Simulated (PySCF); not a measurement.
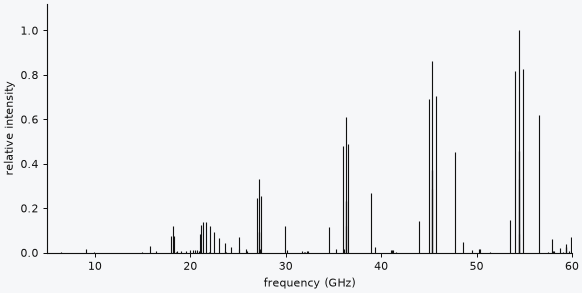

CH₆B₂O, SMILES BCOB. Simulated rotational absorption lines between 5 and 60 GHz at 6 K: rigid rotor with the equilibrium constants and dipole of one optimised conformer (PBE0-D3(BJ)/def2-SVP, PySCF 2.14.0), commonest isotopes; no centrifugal distortion, hyperfine structure, internal rotation or nuclear-spin weights; lines within 1 MHz of each other are summed.

**What are the rotational constants, and what kind of rotor is it?**

Rotational constants A, B, C = 25.49, 4.607, 4.466 GHz; Ray's κ = −0.99, a near-prolate asymmetric top.

**Which dipole components drive the lines?**

|μa|, |μb|, |μc| = 1.28, 1.08, 0.34 D; a-type lines carry 76 % of the intensity in this range.

Caveats: coarse grid, loose stop and no frequency check, small forces are noise and the end may be a saddle.

Timing: the PBE0-D3(BJ)/def2-SVP geometry optimisation behind this (10 atoms in its input) needed 13 s of wall time on one thread of Arm Neoverse V1, with a peak memory of 0.35 GiB. The host was shared, so the time is rough.
